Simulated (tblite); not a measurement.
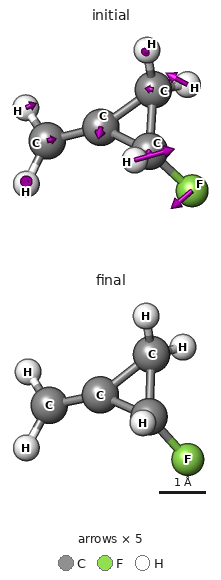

The structure of C$_{4}$H$_{5}$F before (top) and after (bottom) a relaxation, at one scale. The purple arrows give the displacements, 5 times their true length.

The picture is a ball-and-stick view, seen from a free direction.

Theory: tblite, GFN2-xTB geometry optimisation, gas phase. 

What changed between the two?

Answer. The energy falls by 0.259 eV in 31 geometry steps. The atom that moves furthest after the best rigid fit is an H atom (0.20 Å). By element the largest moves are H 0.20 Å, F 0.13 Å, C 0.06 Å. Some distances before and after: C–H 1.128 → 1.081 Å, C–C 1.354 → 1.308 Å, C–C 1.488 → 1.464 Å, C–C 1.492 → 1.512 Å. Bond angles that change, for instance: C–C–H 113.7° → 121.9°, C–C–C 155.5° → 149.3°, F–C–H 114.9° → 109.7°. The run took 0.15 s on 1 thread of Arm Neoverse N1, on a shared host.
